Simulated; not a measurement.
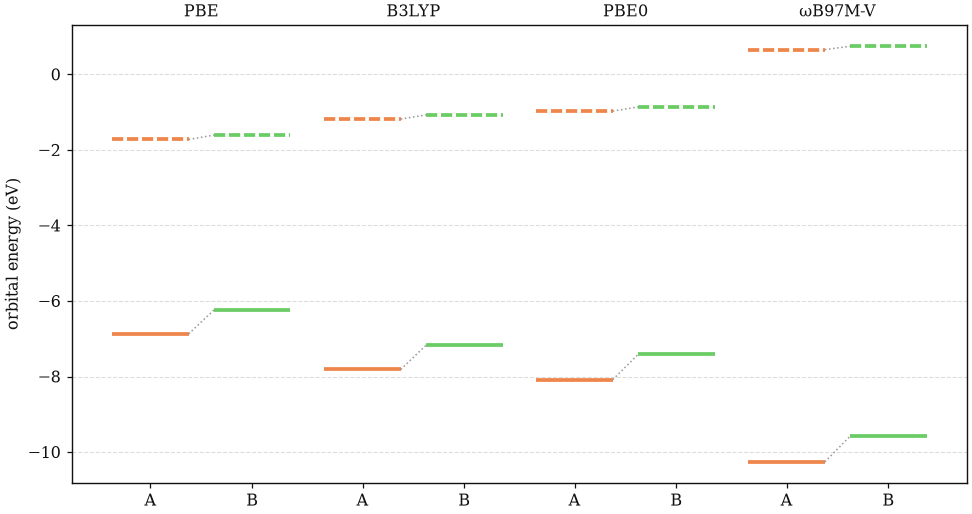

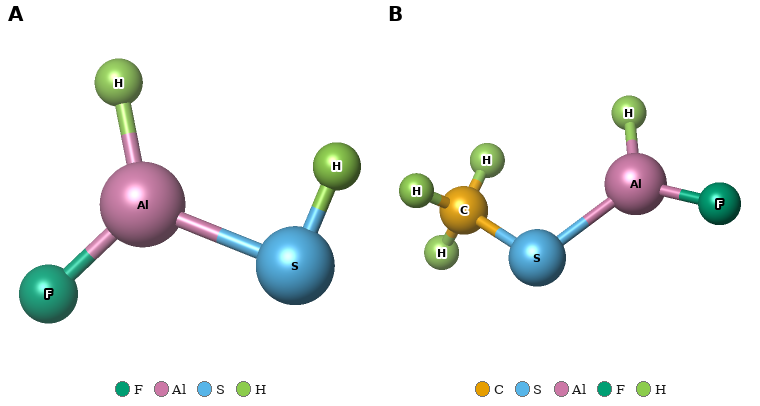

One change: A, AlH₂SF (SMILES [F][AlH][SH]), becomes B, CH₄AlFS (SMILES C[S][AlH][F]). H on S is replaced by CH₃. HOMO (solid) and LUMO (dashed) computed in def2-TZVPP at PBE0-D4/def2-TZVP geometries, both minima by their frequencies, gas phase. Empty levels above zero depend strongly on the basis.

**What does the change do to HOMO and LUMO?**

PBE: the HOMO rises by 0.63 eV, the LUMO rises by 0.12 eV, and the separation goes from 5.15 to 4.63 eV. B3LYP: the HOMO rises by 0.64 eV, the LUMO rises by 0.11 eV, and the separation goes from 6.63 to 6.10 eV. PBE0: the HOMO rises by 0.67 eV, the LUMO rises by 0.11 eV, and the separation goes from 7.11 to 6.55 eV. ωB97M-V: the HOMO rises by 0.68 eV, the LUMO rises by 0.09 eV, and the separation goes from 10.92 to 10.32 eV.

**Do the functionals agree on the effect?**

They agree on the direction for both levels; the HOMO shift lies between 0.63 and 0.68 eV and the LUMO shift between 0.09 and 0.12 eV, while the separations themselves differ by up to 5.8 eV between functionals.

Note: one conformer of each flexible molecule.
